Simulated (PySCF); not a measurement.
# C5H5ClO2Si (SMILES O=C(Cl)c1cc([SiH3])co1): what the fields show

Input

```
{"job": {"kind": "uv", "xc": "CAM-B3LYP", "basis": "def2-SVPD", "nstates": 8, "ntriplets": 3}, "charge": 0, "multiplicity": 1}
O      3.239017     1.021773     1.189145
C      2.834229     0.167056     0.463249
Cl     3.958926    -0.966851    -0.302876
C      1.465223    -0.090801     0.098042
C      0.324948     0.576988     0.496703
C     -0.765755    -0.056235    -0.135869
Si    -2.583792     0.392454     0.007998
C     -0.193301    -1.064429    -0.872490
O      1.129154    -1.096299    -0.742738
H      0.293139     1.415696     1.161266
H     -3.335222    -0.546953    -0.823382
H     -2.753365     1.767058    -0.463552
H     -2.972156     0.280498     1.414215
H     -0.641724    -1.800429    -1.511877
```

Launched as:

```sh
OMP_NUM_THREADS=1 python probes_run.py task.json out
```

Geometry: GFN2-xTB.

Method: PySCF, CAM-B3LYP/def2-SVPD, SCF density, gas phase.

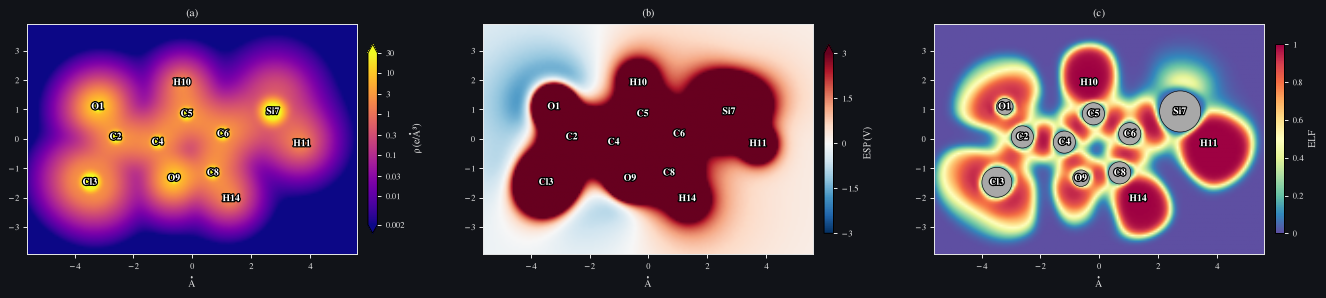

Figure 1. (a) total electron density; (b) molecular electrostatic potential; (c) electron localisation function on the plane of atoms C6, C8 and O9. Grey discs cover the atomic cores in the ELF map.

Q: What does the map show?

A: The plane passes through O, C, Cl, Si and H nuclei. C–O (1.19 Å): the density is about 3.5 e/Å³ at the midpoint; the ELF peaks at about 0.85 between the atoms (a multiple bond). C–C (1.37 Å): ρ at the midpoint is about 2.2 e/Å³; the ELF peaks at about 0.95 between the atoms (a covalent bond). C–Cl (1.77 Å): ρ is about 1.4 e/Å³ halfway; the ELF peaks at about 0.90 between the atoms (localised, covalent bonding). C–Si (1.88 Å): ρ at the midpoint is about 0.94 e/Å³; the ELF peaks at about 1 between the atoms; a shared electron pair. C–H (1.07 Å): ρ at the midpoint is about 2.1 e/Å³; the ELF climbs to about 1 towards the hydrogen, as it does in any bond to H: a covalent bond by its length. The ELF also peaks beside Cl3, O9 and O1, away from the bonds: lone-pair regions. In this plane, outside the dense part of the molecule, the potential is most negative (−1.7 V) near O1.

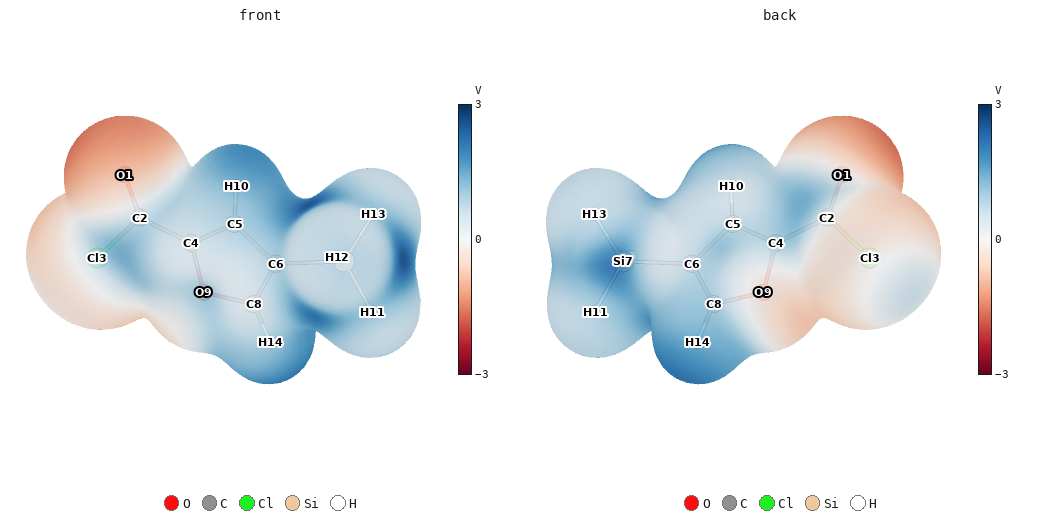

Figure 2. The electrostatic potential painted on the density surface at 0.004 e/bohr³, seen from the front and from behind; red is negative and blue positive.

Q: Which sites attract a positive test charge, and which a negative one?

A: A positive charge is drawn to the negative regions and a negative charge to the positive ones. The most negative region (about −1.6 V) lies over O1, the most positive (about +2.5 V) over Si7. Cl3 shows a σ-hole: about +0.7 V at the tip opposite its bond, against about −0.6 V on its flanks. O1 is a likely acceptor of a hydrogen bond.

Q: What dipole moment does the calculation give?

A: Its dipole moment is 4.38 D.

The TDDFT CAM-B3LYP/def2-SVPD run behind this (14 atoms in its input) took 2.8 min of wall time on one thread (processor not recorded).
